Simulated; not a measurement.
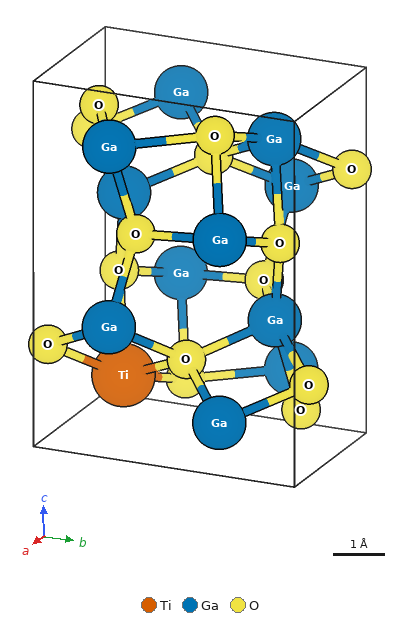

The input geometry (ball-and-stick view of the cell of the calculation, seen slightly off an axis). Near neighbours in the crystal (not all of them lie inside the picture): Ti has 6 O at 1.94 to 2.10 Å; Ga has 6 O at 1.93 to 2.14 Å; O has 3 Ga at 1.93 to 2.14 Å and 1 Ti at 1.94 to 2.10 Å; O has 4 Ga at 1.93 to 2.10 Å.

**TiGa7O12: single-point calculation (part 1 of 2)**

TiGa7O12 (P1, 20 atoms in the cell), computed with DFT PBEsol, spin-orbit coupling, plane waves, PAW.

The structure was built on a prototype by a generator; it need not be a known phase.

## Input file
```yaml
crystal:
  lattice:
    - [-2.5182959384, -4.3556394584, 0.0021310865]
    - [-2.5148727111, 1.4476883287, 4.5109831758]
    - [-5.0346664187, 2.9048630706, -4.5167587949]
  atoms:
    - { symbol: Ti, position: [0.501626761, 0.2077249284, 0.1446504247] }
    - { symbol: Ga, position: [-0.0004042799, 0.7136419934, 0.6446019884] }
    - { symbol: Ga, position: [0.4984552516, 0.7865779424, 0.3584397383] }
    - { symbol: Ga, position: [0.0011446715, 0.2909909984, 0.8531419223] }
    - { symbol: Ga, position: [0.4983001786, 0.7842915226, 0.8539880244] }
    - { symbol: Ga, position: [0.0016179353, 0.289415268, 0.3589845558] }
    - { symbol: Ga, position: [0.5005923812, 0.2097502114, 0.6442320543] }
    - { symbol: Ga, position: [-0.0001670756, 0.712076878, 0.1441749196] }
    - { symbol: O, position: [0.3497617771, 0.8462588612, 0.0982743626] }
    - { symbol: O, position: [0.8466998013, 0.350015801, 0.5982536931] }
    - { symbol: O, position: [0.8484031318, 0.6540419939, 0.9009828512] }
    - { symbol: O, position: [0.3482584121, 0.1496026708, 0.402258684] }
    - { symbol: O, position: [0.3015134113, 0.4984130577, 0.7485052509] }
    - { symbol: O, position: [0.8046118659, 0.0016806125, 0.2509499722] }
    - { symbol: O, position: [0.6519506447, 0.1556177667, 0.9007678406] }
    - { symbol: O, position: [0.1511988163, 0.650460133, 0.4017341659] }
    - { symbol: O, position: [0.1513248118, 0.3483796731, 0.0980820442] }
    - { symbol: O, position: [0.6512092662, 0.8489795904, 0.5985493789] }
    - { symbol: O, position: [0.6953710358, 0.5020986801, 0.2490397078] }
    - { symbol: O, position: [0.198531202, -1.85832e-05, 0.7503884206] }
basis:
  ecutwfc: 420
kpoints:
  mp_grid: { grid: [8, 8, 6] }
  band_path: { path: [[0.0, 0.0, 0.0], [0.05, 0.0, 0.0]], npoints: 1 }
hamiltonian:
  xc: pbesol
scf:
  occupations: { method: gaussian, width: 0.1 }
  n_extra_bands: 26
output:
  eigenvalues: true
magnetization:
  noncollinear: true
  spin_orbit: true
```

Run on 8 threads of Intel Xeon (Granite Rapids), 32 GiB of memory available, shared host.

Command:
```bash
dft run input.yaml --threads 8 --pin off --max-ram 22528MiB --backend cpu --events-out ev --progress --plain --runs-dir out
```

## Log
```
scf.n_extra_bands = 26 over 175 filled bands (N_el = 175.0): the run solves 201 bands
Engine: dft, x86_64-unknown-linux-gnu
Pseudopotentials: kind: paw_fr
Pseudopotential: Ti, paw_fr, valence charge 12, recommended cutoff 420 eV (normal), Ti.paw#standard-fr
Pseudopotential: Ga, paw_fr, valence charge 13, recommended cutoff 420 eV (normal), Ga.paw#standard-fr
Pseudopotential: O, paw_fr, valence charge 6, recommended cutoff 420 eV (normal), O.paw#standard-fr
Functional definition: PBEsol
  exchange = pbesol_x
  correlation = pbesol_c
non-collinear run that drives no moment, with spin-orbit: no starting moment large enough to seed its density (crystal.atoms[].spin), no starting occupations that ask for one, no magnetisation constraint and no magnetic field, so the semilocal B_xc is pinned to zero
Crystal: 20 atoms, lattice volume = 197.864 Å³
Basis set: ecut = 420 eV, 3849 PW (Γ)
Bands: 201, of which v1, the nominal top of the filled ones, is band 175 counted from 1 (174 counted from 0)
Symmetry: 1 space group operations + 1 with time reversal
Magnetic group: BNS 1.2 (UNI 2), of the structure as read, at distance tolerance 5.8e-5 Å
k-points: 196 of 384 (time reversal used)
Projection manifold: j_resolved (fully-relativistic pseudo-atomic orbitals)
Non-local potential: Ti, projectors of the file, l = 0: 3, l = 1: 4, l = 2: 6, l = 3: 2
Non-local potential: Ga, projectors of the file, l = 0: 2, l = 1: 4, l = 2: 6, l = 3: 2
Non-local potential: O, projectors of the file, l = 0: 2, l = 1: 4, l = 2: 2
PAW form: soft (Blöchl's): semilocal exchange-correlation on the pseudo side does not see the compensation charge
PAW frozen core: Ti, regenerated for the run's functional, and the local potential with it (the file was generated under x = pbe(κ = 0.804, μ = 0.2195149727645171), c = pbe(β = 0.06672455060314922))
PAW frozen core: Ga, regenerated for the run's functional, and the local potential with it (the file was generated under x = pbe(κ = 0.804, μ = 0.2195149727645171), c = pbe(β = 0.06672455060314922))
PAW frozen core: O, regenerated for the run's functional, and the local potential with it (the file was generated under x = pbe(κ = 0.804, μ = 0.2195149727645171), c = pbe(β = 0.06672455060314922))
PAW one-centre angular grid: Ti, 590 points (default); XC on 96 Gauss nodes
PAW one-centre angular grid: Ga, 590 points (default); XC on 64 Gauss nodes
PAW one-centre angular grid: O, 110 points (default); XC on 64 Gauss nodes
Initial density: superposition of atomic densities (chi_scale 0.1, normalization cell, long waves kept (reshape's long-wave potential 0.04 eV rms))
Initial wavefunctions: pseudopotential atomic-orbital guess
Functional: x = pbesol(κ = 0.804, μ = 0.12345679012345678), c = pbesol(β = 0.046)
SCF iter   1: F=—  HF=-35420.756459 eV  |F-HF|=—  |Δ(HF+E_count)|=         —  Δρ=1.06e-1  dr2=1.42e1  dr2_m=0.00e0 (ungated)  ethr=3.10e-3  |M|=0.00e0 ∫|m|=0.00e0 μB  |m|>n=0.0e0 m-floor=0.0e0 τ_xc=0.0e0  β_m=0.30  ⟨swp⟩=5.0  Hψ=182846  notcnv=0  defer=1881
preconditioner: auto → Kerker (q_TF=auto, 2.673 Å⁻¹)  [metal: Δε(μ)=0.008 eV  Ē_g=15.480 eV  σ=0.100 eV  W_gap=0.05  n_scr=62 (ndim 8)  ℏωp=34.1 eV  f_vac=0.000  D(μ)=12.30/eV (n_scr^D=124)]
spin=Noncollinear: Kerker preconditioning applied to the charge; magnetization (m_x, m_y, m_z) channels mix plain (no charge-response kernel on spin).
SCF iter   2: F=—  HF=-35418.555114 eV  |F-HF|=—  |Δ(HF+E_count)|=    2.20e0  Δρ=7.15e-2  dr2=6.26e0  dr2_m=0.00e0 (ungated)  ethr=3.10e-3  |M|=0.00e0 ∫|m|=0.00e0 μB  |m|>n=0.0e0 m-floor=0.0e0 τ_xc=0.0e0  β_m=0.56  ⟨swp⟩=3.0  Hψ=70472  notcnv=0  defer=2980
SCF iter   3: F=—  HF=-35416.745932 eV  |F-HF|=—  |Δ(HF+E_count)|=    1.81e0  Δρ=2.08e-2  dr2=6.84e-1  dr2_m=0.00e0 (ungated)  ethr=3.10e-3  |M|=0.00e0 ∫|m|=0.00e0 μB  |m|>n=0.0e0 m-floor=0.0e0 τ_xc=0.0e0  β_m=0.58  ⟨swp⟩=2.9  Hψ=79484  notcnv=0  defer=2974
SCF iter   4: F=—  HF=-35416.608602 eV  |F-HF|=—  |Δ(HF+E_count)|=   1.37e-1  Δρ=7.17e-3  dr2=1.30e-1  dr2_m=0.00e0 (ungated)  ethr=3.91e-4  |M|=0.00e0 ∫|m|=0.00e0 μB  |m|>n=0.0e0 m-floor=0.0e0 τ_xc=0.0e0  β_m=0.75  ⟨swp⟩=3.2  Hψ=67144  notcnv=0  defer=2958
SCF iter   5: F=—  HF=-35416.619463 eV  |F-HF|=—  |Δ(HF+E_count)|=   1.09e-2  Δρ=3.91e-3  dr2=5.37e-2  dr2_m=0.00e0 (ungated)  ethr=7.43e-5  |M|=0.00e0 ∫|m|=0.00e0 μB  |m|>n=0.0e0 m-floor=0.0e0 τ_xc=0.0e0  β_m=0.83  ⟨swp⟩=3.1  Hψ=76651  notcnv=0  defer=2942
SCF iter   6: F=—  HF=-35416.619364 eV  |F-HF|=—  |Δ(HF+E_count)|=   9.97e-5  Δρ=2.16e-3  dr2=1.24e-2  dr2_m=0.00e0 (ungated)  ethr=3.07e-5  |M|=0.00e0 ∫|m|=0.00e0 μB  |m|>n=0.0e0 m-floor=0.0e0 τ_xc=0.0e0  β_m=0.73  ⟨swp⟩=2.5  Hψ=67039  notcnv=0  defer=2946
SCF iter   7: F=—  HF=-35416.615976 eV  |F-HF|=—  |Δ(HF+E_count)|=   3.39e-3  Δρ=9.45e-4  dr2=4.74e-3  dr2_m=0.00e0 (ungated)  ethr=7.08e-6  |M|=0.00e0 ∫|m|=0.00e0 μB  |m|>n=0.0e0 m-floor=0.0e0 τ_xc=0.0e0  β_m=0.77  ⟨swp⟩=2.0  Hψ=72934  notcnv=0  defer=2934
SCF iter   8: F=—  HF=-35416.615839 eV  |F-HF|=—  |Δ(HF+E_count)|=   1.37e-4  Δρ=6.60e-4  dr2=1.39e-3  dr2_m=0.00e0 (ungated)  ethr=2.71e-6  |M|=0.00e0 ∫|m|=0.00e0 μB  |m|>n=0.0e0 m-floor=0.0e0 τ_xc=0.0e0  β_m=0.71  ⟨swp⟩=3.0  Hψ=70454  notcnv=0  defer=2928
SCF iter   9: F=—  HF=-35416.615670 eV  |F-HF|=—  |Δ(HF+E_count)|=   1.70e-4  Δρ=2.43e-4  dr2=4.01e-4  dr2_m=0.00e0 (ungated)  ethr=7.97e-7  |M|=0.00e0 ∫|m|=0.00e0 μB  |m|>n=0.0e0 m-floor=0.0e0 τ_xc=0.0e0  β_m=0.78  ⟨swp⟩=2.0  Hψ=44980  notcnv=0  defer=2928
SCF iter  10: F=—  HF=-35416.615608 eV  |F-HF|=—  |Δ(HF+E_count)|=   6.17e-5  Δρ=1.38e-4  dr2=9.52e-5  dr2_m=0.00e0 (ungated)  ethr=2.29e-7  |M|=0.00e0 ∫|m|=0.00e0 μB  |m|>n=0.0e0 m-floor=0.0e0 τ_xc=0.0e0  β_m=0.88  ⟨swp⟩=2.6  Hψ=60079  notcnv=0  defer=2928
SCF iter  11: F=—  HF=-35416.615531 eV  |F-HF|=—  |Δ(HF+E_count)|=   7.76e-5  Δρ=1.18e-4  dr2=5.18e-5  dr2_m=0.00e0 (ungated)  ethr=5.44e-8  |M|=0.00e0 ∫|m|=0.00e0 μB  |m|>n=0.0e0 m-floor=0.0e0 τ_xc=0.0e0  β_m=0.80  ⟨swp⟩=2.0  Hψ=72580  notcnv=0  defer=2928
SCF iter  12: F=—  HF=-35416.615521 eV  |F-HF|=—  |Δ(HF+E_count)|=   9.03e-6  Δρ=4.17e-5  dr2=6.08e-6  dr2_m=0.00e0 (ungated)  ethr=2.96e-8  |M|=0.00e0 ∫|m|=0.00e0 μB  |m|>n=0.0e0 m-floor=0.0e0 τ_xc=0.0e0  β_m=0.84  ⟨swp⟩=2.0  Hψ=48263  notcnv=0  defer=2928
SCF iter  13: F=—  HF=-35416.615521 eV  |F-HF|=—  |Δ(HF+E_count)|=   4.93e-8  Δρ=2.75e-5  dr2=1.76e-6  dr2_m=0.00e0 (ungated)  ethr=3.47e-9  |M|=0.00e0 ∫|m|=0.00e0 μB  |m|>n=0.0e0 m-floor=0.0e0 τ_xc=0.0e0  β_m=0.75  ⟨swp⟩=2.0  Hψ=65197  notcnv=0  defer=2928
SCF iter  14: F=—  HF=-35416.615521 eV  |F-HF|=—  |Δ(HF+E_count)|=   3.24e-7  Δρ=1.74e-5  dr2=9.59e-7  dr2_m=0.00e0 (ungated)  ethr=1.01e-9  |M|=0.00e0 ∫|m|=0.00e0 μB  |m|>n=0.0e0 m-floor=0.0e0 τ_xc=0.0e0  β_m=0.76  ⟨swp⟩=2.0  Hψ=71551  notcnv=0  defer=2928
SCF iter  15: F=—  HF=-35416.615521 eV  |F-HF|=—  |Δ(HF+E_count)|=   6.31e-9  Δρ=7.04e-6  dr2=1.09e-7  dr2_m=0.00e0 (ungated)  ethr=5.48e-10  |M|=0.00e0 ∫|m|=0.00e0 μB  |m|>n=0.0e0 m-floor=0.0e0 τ_xc=0.0e0  β_m=0.74  ⟨swp⟩=2.1  Hψ=51852  notcnv=0  defer=2928
SCF iter  16: F=-35416.615521 eV  HF=-35416.615521 eV  |F-HF|=2.21e-8  |Δ(HF+E_count)|=   2.53e-9  Δρ=2.86e-6  dr2=3.22e-8  dr2_m=0.00e0 (ungated)  ethr=5.71e-11  |M|=0.00e0 ∫|m|=0.00e0 μB  |m|>n=0.0e0 m-floor=0.0e0 τ_xc=0.0e0  ⟨swp⟩=10.3  Hψ=113997  notcnv=0
SCF 1 converged in 16 iterations: F = -35416.615521 eV  dr2 = 3.22e-8
  greatest PAW one-centre occupation: 0.999 electrons in one spin orbital (limit 2), on the Ti atom at site 0 (counted from 0), in its partial waves of l = 0
```

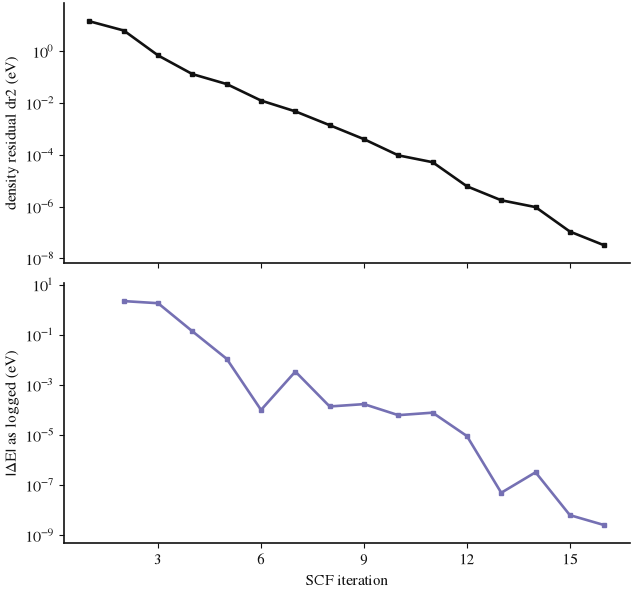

Convergence of the self-consistent field: density residual dr2 and size of the energy change against the SCF iteration. The residual falls at every step.

```
NSCF: frozen V_eff on 2 k-points
SCF converged after 16 iterations
Magnetization: |M| = 0.0000 μB,  M = (+0.0000, +0.0000, +0.0000) μB
Absolute magnetization: 0.0000 μB (∫|m|)
  site 0: m = (+0.0000, +0.0000, +0.0000) μB, |m| = 0.0000 μB  (R = 0.80 Å)
  site 1: m = (+0.0000, +0.0000, +0.0000) μB, |m| = 0.0000 μB  (R = 0.80 Å)
  site 2: m = (+0.0000, +0.0000, +0.0000) μB, |m| = 0.0000 μB  (R = 0.80 Å)
  site 3: m = (+0.0000, +0.0000, +0.0000) μB, |m| = 0.0000 μB  (R = 0.80 Å)
  site 4: m = (+0.0000, +0.0000, +0.0000) μB, |m| = 0.0000 μB  (R = 0.80 Å)
  site 5: m = (+0.0000, +0.0000, +0.0000) μB, |m| = 0.0000 μB  (R = 0.79 Å)
  site 6: m = (+0.0000, +0.0000, +0.0000) μB, |m| = 0.0000 μB  (R = 0.80 Å)
  site 7: m = (+0.0000, +0.0000, +0.0000) μB, |m| = 0.0000 μB  (R = 0.80 Å)
  site 8: m = (+0.0000, +0.0000, +0.0000) μB, |m| = 0.0000 μB  (R = 0.80 Å)
  site 9: m = (+0.0000, +0.0000, +0.0000) μB, |m| = 0.0000 μB  (R = 0.79 Å)
  site 10: m = (+0.0000, +0.0000, +0.0000) μB, |m| = 0.0000 μB  (R = 0.80 Å)
  site 11: m = (+0.0000, +0.0000, +0.0000) μB, |m| = 0.0000 μB  (R = 0.80 Å)
  site 12: m = (+0.0000, +0.0000, +0.0000) μB, |m| = 0.0000 μB  (R = 0.80 Å)
  site 13: m = (+0.0000, +0.0000, +0.0000) μB, |m| = 0.0000 μB  (R = 0.80 Å)
  site 14: m = (+0.0000, +0.0000, +0.0000) μB, |m| = 0.0000 μB  (R = 0.80 Å)
  site 15: m = (+0.0000, +0.0000, +0.0000) μB, |m| = 0.0000 μB  (R = 0.80 Å)
  site 16: m = (+0.0000, +0.0000, +0.0000) μB, |m| = 0.0000 μB  (R = 0.81 Å)
  site 17: m = (+0.0000, +0.0000, +0.0000) μB, |m| = 0.0000 μB  (R = 0.80 Å)
  site 18: m = (+0.0000, +0.0000, +0.0000) μB, |m| = 0.0000 μB  (R = 0.80 Å)
  site 19: m = (+0.0000, +0.0000, +0.0000) μB, |m| = 0.0000 μB  (R = 0.80 Å)
Free energy (F): -35416.615521 eV
Harris-Foulkes:  -35416.615521 eV  (|F-HF|=2.21e-8)
Internal energy: -35416.567530 eV  (E = F + TS)
E sigma→0 (E₀):  -35416.591526 eV
Entropy (-TS):   -0.047991 eV (-2.400 meV/atom)
Fermi energy:    12.918925 eV
--- Per-component energies (eV) ---
  E_band       = -188.875421
  E_kinetic    = 3191.971967
  E_local      = -16293.431171  (includes V_loc(G=0)·N_el)
  E_nonlocal   = 3627.971330
  E_hartree    = 7259.271997
  E_xc         = -1442.077945
  E_vxc        = -1642.456130  (∫ρ·V_xc dr)
  E_paw        = -16565.626020  (= ΣΔE_a)
  E_vpaw       = -3591.499082  (= ΣTr[D̂ρ^β])
  E_aug_tail   = 0.028933  (compensation charges beyond the density's cutoff)
  E_ewald      = -15201.301421
  E_core_change = 6.624801  (= ΣΔE_core)
  E_smearing   = -0.047991  (= −TS)
  E_closure    = -0.000000  (closes the sum)
  Σ components = -35416.615521   (vs F -35416.615521, Δ=0.00e0)
--- Band table (eV; the first three rows and the last of 196) ---
```

Cost: the run behind this (20 atoms in its input) needed 7.6 min on 8 threads of Intel Xeon 6975P-C (Granite Rapids). The machine was shared with other jobs. The program was a development build.
